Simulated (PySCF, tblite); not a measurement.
**C₄H₁₁F₃GeSi: geometry, infrared bands and NMR shifts**

What infrared bands and NMR shifts should C₄H₁₁F₃GeSi (`CC(C)[SiH2][CH2][Ge]([F])([F])[F]`) show?

The runs use tblite 0.8.0 and PySCF 2.14.0, with density-fitted response routines of our own; the level of theory stands in each step. All values are computed, except where a source is named. Atoms count from 0, in the outputs and in this text.

## Step 1: The starting structure

20 atoms, charge 0, multiplicity 1; geometry from: force field or distance geometry start.

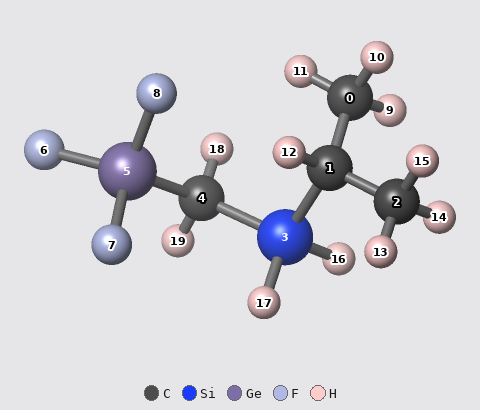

The starting geometry (carbon dark grey, silicon blue, germanium purple, fluorine light blue, hydrogen pink), atoms numbered.

## Step 2: Relaxing the molecule with GFN2-xTB

The job: settings as JSON, then the geometry in Å.

```
{"job": {"kind": "relax", "xc": "GFN2-xTB", "basis": "xTB"}, "charge": 0, "multiplicity": 1}
C     -1.222000     0.338100     1.404200
C     -0.955300     0.547300    -0.095100
C     -2.240500     0.787300    -0.850000
Si    -0.057000    -0.945400    -0.810300
C      1.549100    -1.302200     0.100300
Ge     2.759200     0.211600    -0.077700
F      4.347100    -0.246400     0.526300
F      2.907100     0.683600    -1.758300
F      2.167200     1.565300     0.865100
H     -1.863500    -0.561800     1.573700
H     -1.763400     1.224500     1.815100
H     -0.281900     0.221800     1.965400
H     -0.298700     1.431100    -0.199900
H     -2.028200     0.963000    -1.931800
H     -2.939000    -0.069800    -0.756600
H     -2.763200     1.695400    -0.444500
H     -0.926600    -2.128200    -0.684400
H      0.226400    -0.715000    -2.223700
H      1.348300    -1.495100     1.171300
H      2.029700    -2.194400    -0.351600
```

Started as:

```
$ OMP_NUM_THREADS=1 python probes_run.py task.json out
```

This one command runs all jobs of the session in turn.

Output:

```text
step      E/eV     max force
  0    -874.88724    1.222
  1    -874.98719    0.509
  2    -875.02629    0.387
  3    -875.04803    0.363
  4    -875.07705    0.308
  5    -875.09354    0.267
  6    -875.10826    0.324
  7    -875.11746    0.239
  8    -875.12385    0.169
  9    -875.12884    0.128
 10    -875.13376    0.196
 11    -875.13791    0.162
 12    -875.14051    0.115
 13    -875.14164    0.064
 14    -875.14223    0.055
 15    -875.14281    0.059
 16    -875.14350    0.073
 17    -875.14428    0.068
 18    -875.14500    0.054
 19    -875.14557    0.051
 20    -875.14602    0.061
 21    -875.14644    0.053
 22    -875.14682    0.048
 23    -875.14711    0.041
 24    -875.14731    0.031
 25    -875.14748    0.038
 26    -875.14769    0.048
 27    -875.14791    0.036
 28    -875.14808    0.030
 29    -875.14819    0.023
 30    -875.14828    0.031
 31    -875.14837    0.029
 32    -875.14846    0.028
 33    -875.14856    0.024
 34    -875.14867    0.031
 35    -875.14881    0.043
 36    -875.14898    0.042
 37    -875.14916    0.035
 38    -875.14932    0.028
 39    -875.14949    0.029
 40    -875.14970    0.042
 41    -875.14993    0.047
 42    -875.15014    0.032
 43    -875.15029    0.028
 44    -875.15041    0.024
 45    -875.15058    0.045
 46    -875.15081    0.051
 47    -875.15106    0.037
 48    -875.15128    0.031
 49    -875.15148    0.042
 50    -875.15173    0.066
 51    -875.15206    0.071
 52    -875.15239    0.052
 53    -875.15263    0.029
 54    -875.15280    0.026
 55    -875.15295    0.037
 56    -875.15312    0.034
 57    -875.15328    0.029
 58    -875.15344    0.029
 59    -875.15365    0.046
 60    -875.15398    0.061
 61    -875.15443    0.067
 62    -875.15491    0.056
 63    -875.15530    0.043
 64    -875.15563    0.039
 65    -875.15600    0.057
 66    -875.15641    0.059
 67    -875.15675    0.043
 68    -875.15700    0.036
 69    -875.15724    0.043
 70    -875.15753    0.052
 71    -875.15782    0.050
 72    -875.15798    0.043
 73    -875.15809    0.022
 74    -875.15816    0.021
 75    -875.15825    0.027
 76    -875.15834    0.036
 77    -875.15843    0.030
 78    -875.15849    0.017
 79    -875.15853    0.013
 80    -875.15856    0.019
 81    -875.15860    0.023
 82    -875.15865    0.021
 83    -875.15870    0.016
 84    -875.15875    0.016
 85    -875.15878    0.015
 86    -875.15883    0.017
 87    -875.15888    0.018
 88    -875.15892    0.013
 89    -875.15895    0.014
 90    -875.15898    0.014
 91    -875.15903    0.019
 92    -875.15909    0.023
 93    -875.15916    0.018
 94    -875.15922    0.019
 95    -875.15926    0.021
 96    -875.15933    0.026
 97    -875.15944    0.035
 98    -875.15961    0.035
 99    -875.15980    0.031
100    -875.15995    0.025
101    -875.16007    0.020
102    -875.16017    0.023
103    -875.16026    0.020
104    -875.16031    0.015
105    -875.16037    0.016
106    -875.16043    0.022
107    -875.16052    0.032
108    -875.16061    0.033
109    -875.16069    0.027
110    -875.16077    0.021
111    -875.16084    0.017
112    -875.16090    0.022
113    -875.16099    0.024
114    -875.16105    0.017
115    -875.16110    0.016
116    -875.16114    0.014
117    -875.16118    0.016
118    -875.16122    0.016
119    -875.16128    0.018
120    -875.16134    0.018
121    -875.16138    0.012
122    -875.16141    0.013
123    -875.16142    0.010
```

The steps of the relaxation: (not every step is listed)

```csv
step,energy from step 0 (eV),largest force (eV/Å)
0,0.0000,1.2221
1,-0.1000,0.5093
2,-0.1390,0.3871
3,-0.1608,0.3628
4,-0.1898,0.3084
5,-0.2063,0.2669
6,-0.2210,0.3243
7,-0.2302,0.2387
8,-0.2366,0.1691
19,-0.2583,0.0506
30,-0.2610,0.0314
41,-0.2627,0.0468
52,-0.2651,0.0524
63,-0.2681,0.0433
74,-0.2709,0.0212
85,-0.2715,0.0153
96,-0.2721,0.0259
107,-0.2733,0.0323
118,-0.2740,0.0163
119,-0.2740,0.0180
120,-0.2741,0.0179
121,-0.2741,0.0121
122,-0.2742,0.0130
123,-0.2742,0.0095
```

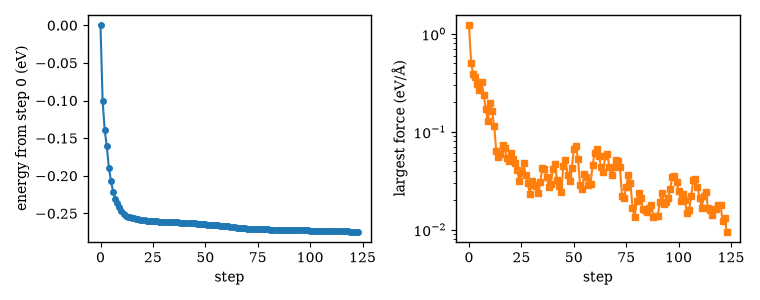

Energy and force, step by step.

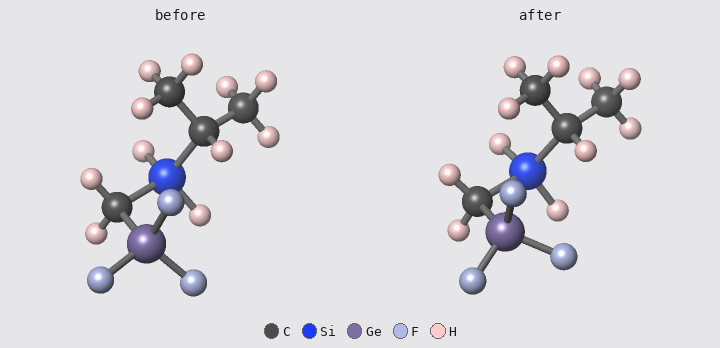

The geometry before (left) and after (right).

Close pairs (by a distance rule), those that changed most:

```
  bond  before (Å)  after (Å)  change (Å)
Si3–C4       1.880      1.921      +0.040
C2–H15       1.124      1.088      -0.035
 C0–H9       1.118      1.088      -0.030
C2–H13       1.116      1.087      -0.030
C0–H10       1.117      1.088      -0.029
C1–Si3       1.883      1.908      +0.024
Ge5–F6       1.760      1.735      -0.024
C4–H19       1.110      1.086      -0.024
```

The next job starts from the end point, and lists it.

## Step 3: Vibrational analysis with GFN2-xTB

The job: settings as JSON, then the geometry in Å.

```
{"job": {"kind": "ir", "xc": "GFN2-xTB", "basis": "xTB"}, "charge": 0, "multiplicity": 1}
C     -1.133741     0.451261     1.330037
C     -0.941814     0.512590    -0.186818
C     -2.275363     0.795021    -0.876986
Si    -0.130774    -1.073742    -0.868704
C      1.509727    -1.410274     0.071845
Ge     2.663292     0.174713     0.094918
F      4.372219    -0.087555     0.241542
F      2.574366     1.179267    -1.311341
F      2.379110     1.327286     1.357327
H     -1.775171    -0.383155     1.607312
H     -1.598386     1.368490     1.686990
H     -0.178086     0.344549     1.841017
H     -0.269292     1.354594    -0.399285
H     -2.146327     0.878873    -1.952768
H     -2.983241    -0.007254    -0.681427
H     -2.705996     1.725282    -0.511175
H     -0.939948    -2.272022    -0.602807
H      0.173921    -0.961394    -2.298066
H      1.332630    -1.697231     1.104559
H      2.067726    -2.208620    -0.408596
```

Output:

```text
mode    cm-1     km/mol
  1      19.2      0.02
  2      44.6      1.44
  3      61.3      1.87
  4      79.3      2.34
  5      92.2      3.60
  6     140.3      1.47
  7     157.9     10.42
  8     168.9     16.91
  9     180.2     21.26
 10     211.7     46.69
 11     217.2      0.62
 12     227.2      0.22
 13     280.9      1.77
 14     304.7      0.20
 15     376.4      2.47
 16     425.6     78.59
 17     477.6     95.21
 18     480.0     49.27
 19     483.3    127.44
 20     539.1     63.14
 21     591.5     18.77
 22     652.2     75.30
 23     661.0     57.16
 24     708.0    111.80
 25     746.7    343.50
 26     762.4    208.23
 27     943.5     13.71
 28     947.1      6.64
 29     981.9      1.67
 30     990.4      0.63
 31    1039.8     10.61
 32    1088.7     57.94
 33    1127.8      1.88
 34    1174.8      0.83
 35    1270.8      2.43
 36    1290.3      0.11
 37    1400.2      4.09
 38    1411.3      4.50
 39    1423.9      1.00
 40    1491.6      0.61
 41    1502.3      3.34
 42    1505.5      2.91
 43    1510.1      7.11
 44    2220.6    301.34
 45    2252.6    243.79
 46    2892.6     37.44
 47    3003.9      6.68
 48    3008.4      7.29
 49    3015.3     24.83
 50    3021.3     18.18
 51    3022.6     45.44
 52    3030.2     13.68
 53    3034.3     58.70
 54    3044.7     28.92
```

Which atoms move in the most intense modes:

```
cm⁻¹  km/mol                                  atoms
 426    78.6     F6 24 %, F8 23 %, F7 21 %, C4 19 %
 478    95.2    F6 30 %, Ge5 19 %, F8 19 %, F7 13 %
 483   127.4    F7 18 %, Ge5 16 %, F6 14 %, F8 11 %
 708   111.8  C4 39 %, H16 17 %, H17 16 %, H18 10 %
 747   343.5  Si3 37 %, C4 19 %, H17 14 %, H16 13 %
 762   208.2                     H16 50 %, H17 42 %
2221   301.3                               H16 96 %
2253   243.8                               H17 97 %
```

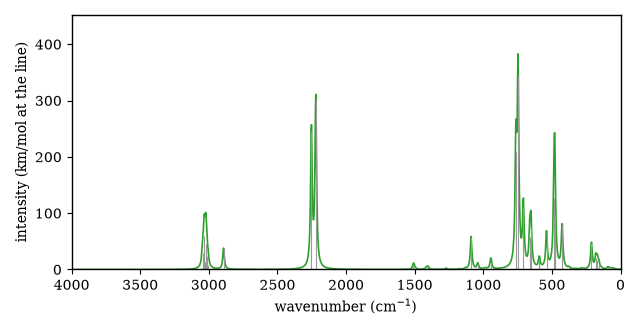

The infrared spectrum from these modes, unscaled. Lines are broadened to a width of 14 cm⁻¹ (Lorentzian).

## Step 4: Nuclear shieldings: PBE0/pcSseg-1

Settings changed since step 3:

```diff
@@ -1,2 +1,2 @@
-{"job": {"kind": "ir", "xc": "GFN2-xTB", "basis": "xTB"}, "charge": 0, "multiplicity": 1}
+{"job": {"kind": "nmr", "xc": "PBE0", "basis": "pcSseg-1"}, "charge": 0, "multiplicity": 1}
 C     -1.133741     0.451261     1.330037
```

Level: GIAO PBE0/pcSseg-1 NMR shielding, non-relativistic, gas phase.

Output:

```text
coarse grid: 77640 points
cycle   1  E = -2823.8432015399  dE = -1.240e-01  |g| = 1.361e+00  |ddm| = 4.065e+00
cycle   2  E = -2823.5321446678  dE =  3.111e-01  |g| = 2.006e+00  |ddm| = 1.963e+00
cycle   3  E = -2824.0719599852  dE = -5.398e-01  |g| = 1.886e-01  |ddm| = 1.261e+00
cycle   4  E = -2824.0768323289  dE = -4.872e-03  |g| = 8.125e-02  |ddm| = 1.698e-01
cycle   5  E = -2824.0780766051  dE = -1.244e-03  |g| = 1.058e-02  |ddm| = 6.601e-02
cycle   6  E = -2824.0781035690  dE = -2.696e-05  |g| = 3.072e-03  |ddm| = 1.242e-02
cycle   7  E = -2824.0781056936  dE = -2.125e-06  |g| = 7.076e-04  |ddm| = 2.813e-03
final grid: 163704 points
cycle   8  E = -2824.0781221036  dE = -1.340e-07  |g| = 8.567e-04  |ddm| = 2.749e-03
cycle   9  E = -2824.0781219939  dE =  1.097e-07  |g| = 1.106e-03  |ddm| = 1.665e-03
cycle  10  E = -2824.0781222795  dE = -2.857e-07  |g| = 9.474e-05  |ddm| = 9.112e-04
cycle  11  E = -2824.0781222812  dE = -1.624e-09  |g| = 2.140e-05  |ddm| = 8.315e-05
cycle  12  E = -2824.0781222812  dE = -7.094e-11  |g| = 6.229e-06  |ddm| = 1.754e-05
converged SCF energy = -2824.0781222812

GIAO shielding tensors (ppm)
atom      isotropic    diamagn.    paramagn.     s11        s22        s33       span
  0 C      166.618     250.564     -83.946    154.977    159.626    185.250     30.272
  1 C      169.222     254.192     -84.969    163.236    166.723    177.708     14.472
  2 C      166.520     246.141     -79.621    151.901    158.658    189.001     37.101
  3 Si     383.837     882.739    -498.902    351.059    367.077    433.373     82.314
  4 C      183.445     261.365     -77.920    167.184    178.199    204.953     37.770
  5 Ge    1350.752    2755.443   -1404.691   1245.098   1273.097   1534.062    288.963
  6 F      304.638     474.105    -169.467    234.357    273.727    405.831    171.473
  7 F      316.093     479.123    -163.030    242.034    300.852    405.393    163.359
  8 F      313.167     479.770    -166.603    239.638    288.087    411.775    172.136
  9 H       30.973      32.348      -1.376     27.471     28.338     37.109      9.638
 10 H       30.355      31.686      -1.330     26.339     27.304     37.423     11.084
 11 H       30.265      34.120      -3.855     24.271     31.065     35.458     11.186
 12 H       30.378      35.959      -5.581     25.517     29.787     35.829     10.313
 13 H       30.347      29.896       0.451     25.094     28.413     37.533     12.439
 14 H       30.853      30.038       0.815     26.732     28.709     37.118     10.386
 15 H       30.328      29.550       0.778     25.705     27.660     37.620     11.915
 16 H       27.552      30.832      -3.280     23.675     25.960     33.020      9.345
 17 H       27.302      31.000      -3.698     23.550     25.911     32.446      8.895
 18 H       30.561      32.883      -2.322     26.157     27.834     37.692     11.535
 19 H       30.705      28.918       1.787     24.500     28.238     39.378     14.878
```

Run time: 2.2 min. Hardware: 1 thread of Arm Neoverse N1, shared host; peak memory 1.2 GiB.

Shifts follow as δ = σ(reference) − σ, with reference shieldings (ppm) from runs at the same level and on the same kind of geometry: 1H TMS 31.72, 13C TMS 186.9, 29Si TMS 349.2, 19F CFCl3 170.9, 73Ge GeMe4 1331. The references are single molecules in the gas phase, so shifts against H2O, NH3, PH3, H3PO4 or CFCl3 are not on the usual liquid scales and can be off by tens of ppm. Atoms listed in one row are averaged.

```csv
atoms,environment,σ (ppm),δ (ppm)
"C0, C2",methyl carbon,166.6,20.4
C1,sp3 CH bonded to Si,169.2,17.7
C4,sp3 CH2 bonded to Ge and Si,183.4,3.5
"H16, H17",hydrogen on a silicon bonded to 2 C,27.43,4.29
H12,hydrogen on an sp3 CH bonded to Si,30.38,1.34
"H9, H10, H11, H13, H14, H15",hydrogen on a methyl carbon,30.52,1.20
"H18, H19",hydrogen on an sp3 CH2 bonded to Ge and Si,30.63,1.08
Si3,"silicon bonded to 2 C, 2 H",383.8,-34.7
Ge5,"germanium bonded to C, 3 F",1351,-20
"F6, F7, F8",fluorine bonded to Ge,311.3,-140.4
```

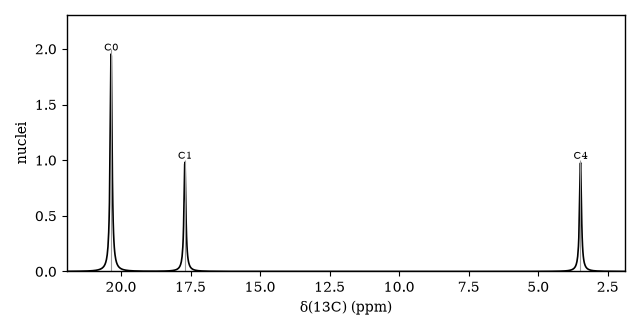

13C lines at the computed shifts, without couplings. Lines are broadened to a width of 0.08 ppm (Lorentzian).

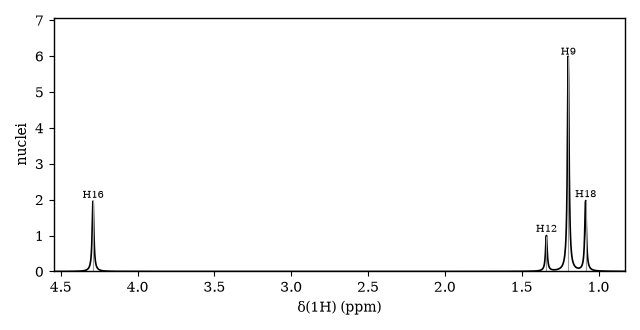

1H lines at the computed shifts, without couplings. Lines are broadened to a width of 0.01 ppm (Lorentzian).

Charges from the same density, by scheme (e):

```
     atoms  Mulliken    IAO  Hirshfeld  ESP fit
    C0, C2     -0.23  -0.41      -0.12    -0.45
        C1     -0.66  -0.36      -0.10     0.18
       Si3      0.69   0.76       0.35     0.49
        C4     -0.84  -0.81      -0.21    -0.75
       Ge5      1.53   1.63       0.65     1.12
F6, F7, F8     -0.48  -0.51      -0.23    -0.36
```

Mulliken charges:

C0 -0.24; C1 -0.66; C2 -0.22; Si3 0.69; C4 -0.84; Ge5 1.53; F6 -0.48; F7 -0.48; F8 -0.48; H9 0.11; H10 0.12; H11 0.12; H12 0.17; H13 0.12; H14 0.11; H15 0.12; H16 -0.06; H17 -0.04; H18 0.19; H19 0.20

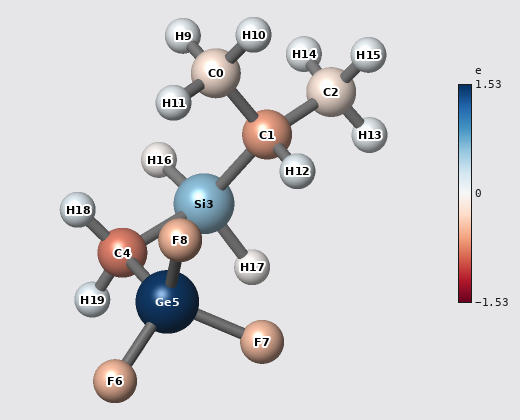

Mulliken charges, as colours on the atoms.

Mayer bond orders: C0–C1 1.03, C1–C2 1.04, C1–Si3 0.90, Si3–C4 0.81, C4–Ge5 1.01, Ge5–F6 0.83, Ge5–F7 0.79, Ge5–F8 0.81.

Orbitals, density, ELF and potential are computed afterwards from the orbital file.

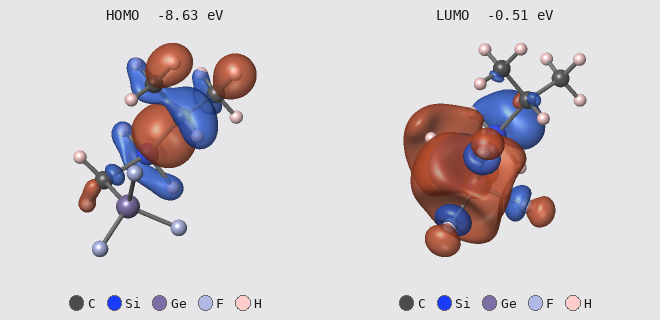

Frontier orbitals at PBE0/pcSseg-1; each surface holds 70 % of the orbital's density, blue and red mark the sign.

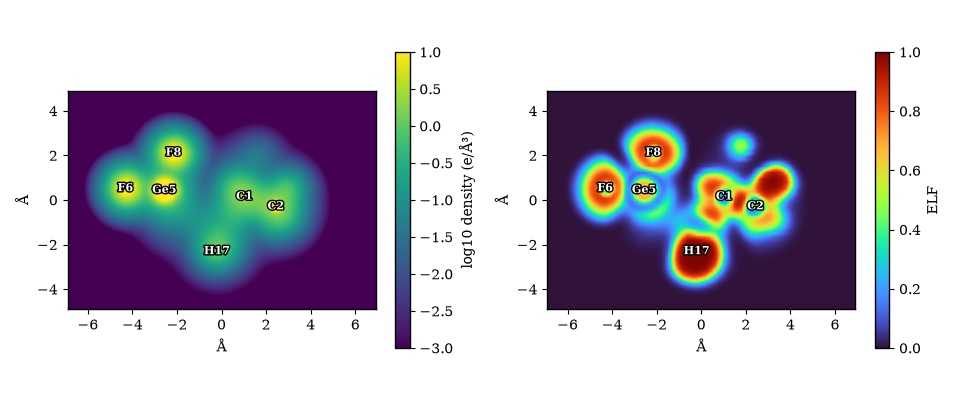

Density (left) and ELF (right) in a plane through or near 6 of the atoms.

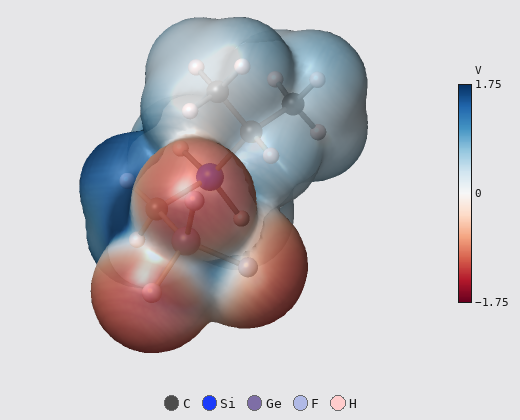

Electrostatic potential on the surface of density 0.002 e/bohr³; red is low, blue high. It runs from -1.21 V near F6 to 1.75 V near Ge5.

## Step 5: Results

| quantity | value |
| --- | --- |
| strongest single infrared mode (GFN2-xTB) | 747 cm⁻¹, 344 km/mol |
| zero-point energy (GFN2-xTB) | 88.3 kcal/mol |
| 13C shifts against TMS (PBE0/pcSseg-1, means over atoms taken as alike) | 20.4, 17.7, 3.5 ppm |
| 1H shifts against TMS (PBE0/pcSseg-1, means over atoms taken as alike) | 4.29, 1.34, 1.20, 1.08 ppm |
| 29Si shifts against TMS (PBE0/pcSseg-1) | -34.7 ppm |
| 73Ge shifts against GeMe4 (PBE0/pcSseg-1) | -20 ppm |
| 19F shifts against CFCl3 (PBE0/pcSseg-1, means over atoms taken as alike) | -140.4 ppm |
| surface potential, least and greatest | -1.21 V and 1.75 V |

**Reading.** The optimisation took 123 steps and gained 0.274 eV; among the close pairs (by a distance rule), Si3–C4 changed most, from 1.880 to 1.921 Å. All 54 modes are real, so the xTB geometry is a minimum. The strongest single mode, at 747 cm⁻¹, is spread over several atoms, Si3, C4, H17, H16 among them. GFN2-xTB is a fitted tight-binding method: band positions and strengths are rough. Its intensities can rank the bands wrongly. At PBE0/pcSseg-1: The widest tensor belongs to Ge5: span 289 ppm, with a paramagnetic part of -1405 ppm. At PBE0/pcSseg-1, counted by nearest atom on the grid, the HOMO lies on C1 32 %; Si3 17 %, the LUMO on Ge5 23 %; C4 15 %. Spin-orbit coupling is left out, which matters for shieldings and couplings at and beside the heavy atoms.
